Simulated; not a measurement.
**GaH4NS2 (SMILES [NH2][Ga]([SH])[SH]): density, localisation and related maps**

The calculation's input:

```
crystal:
  periodic: [false, false, false]
  atoms:
    - {symbol: N, position_ang: [-0.636504, 1.601437, -0.588759]}
    - {symbol: Ga, position_ang: [-0.007407, 0.014957, 0.005043]}
    - {symbol: S, position_ang: [2.100139, -0.105318, 0.625954]}
    - {symbol: S, position_ang: [-1.404267, -1.680616, 0.129846]}
    - {symbol: H, position_ang: [-0.038447, 2.385274, -0.784639]}
    - {symbol: H, position_ang: [-1.548216, 1.706249, -0.998950]}
    - {symbol: H, position_ang: [2.022319, -1.396187, 0.984901]}
    - {symbol: H, position_ang: [-0.487607, -2.525795, 0.626604]}
basis:
  gaussian: {orbitals: def2-TZVPP}
hamiltonian: {xc: pbe0, dispersion: d4}
output: {orbitals: {seedname: orbitals}}
```

Run with:

```sh
dft run in.yaml --threads 2 --pin off --events-out ev --progress --plain --max-ram 32768MiB --backend cpu
```

Geometry: PBE0-D4/def2-TZVP.

Theory: RKS PBE0-D4/def2-TZVPP.

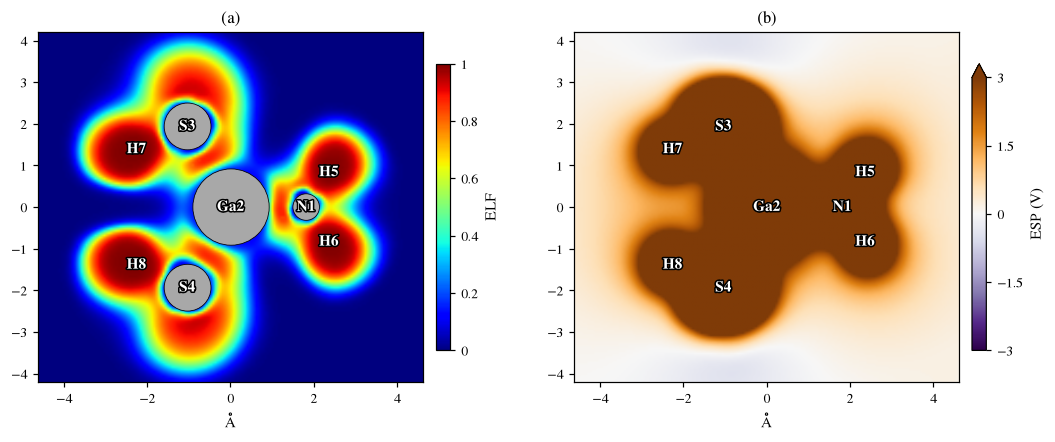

Figure 1. (a) ELF; (b) molecular electrostatic potential on the molecular plane. Grey discs cover the atomic cores in the ELF map.

What do the fields say about this system?

Answer. The plane passes through N, Ga, S and H nuclei. Ga–N (1.81 Å): the ELF peaks at about 0.85 in the valence shell of N, 0.6 Å from its nucleus, and is about 0.35 at the midpoint. Ga–S (2.20 Å): the ELF peaks at about 0.90 in the valence shell of S, 0.9 Å from its nucleus, and is about 0.70 at the midpoint. N–H (1.01 Å): the ELF climbs to about 1 towards the hydrogen, as it does in any bond to H (an ordinary covalent bond to hydrogen). S–H (1.34 Å): the ELF climbs to about 1 towards the hydrogen. The ELF also peaks beside S4 and S3, away from the bonds: lone-pair regions. In this plane, outside the dense part of the molecule, the potential is most negative (−0.4 V) near S3 and S4.

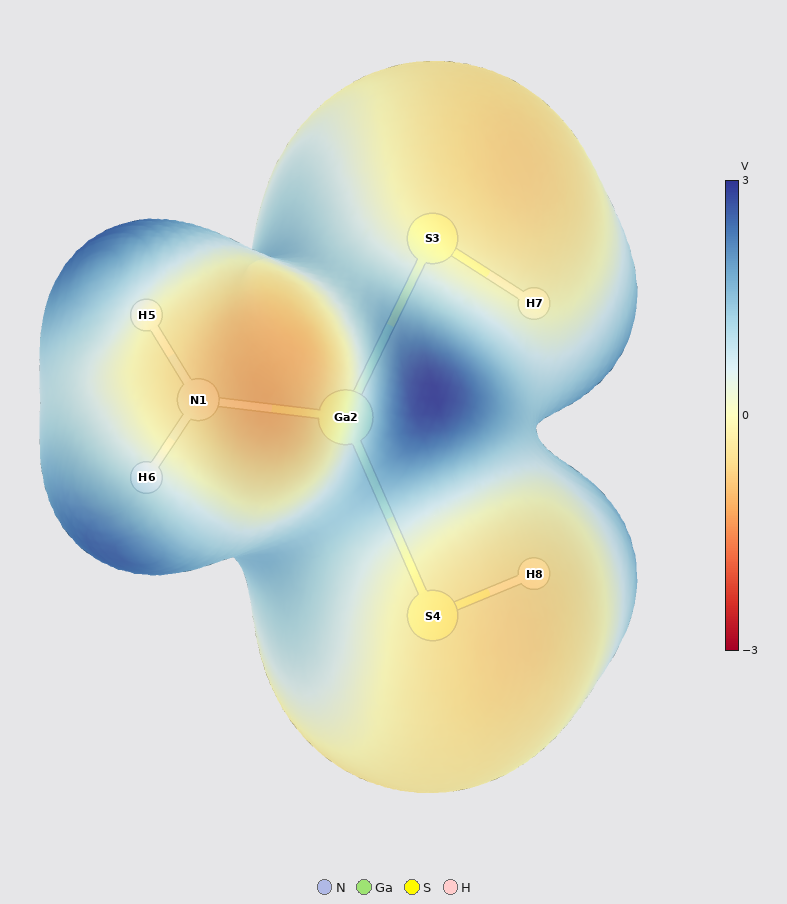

Figure 2. The molecular electrostatic potential painted on the density surface at 0.004 e/bohr³, seen at a tilt; red is negative and blue positive.

Which sites attract a positive test charge, and which a negative one?

Answer. A positive charge is drawn to the negative regions and a negative charge to the positive ones. The most negative region (about −1.1 V) lies over N1, the most positive (about +2.9 V) over Ga2. N1 is a likely acceptor of a hydrogen bond.

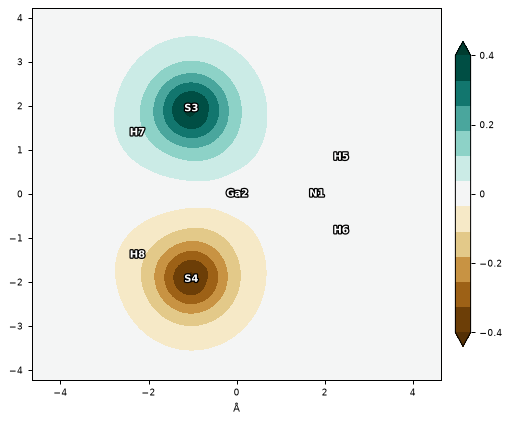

Figure 3. The HOMO−1 on a plane 0.8 Å above the molecular plane (values in Å⁻³ᐟ²; the overall sign is arbitrary).

Where does this orbital lie, and at what energy?

Answer. It lies mainly on S4 (about 45 %), S3 (about 45 %) and Ga2 (about 5 %); largely a combination of lone pairs on S4 and S3. Its energy is −7.48 eV.
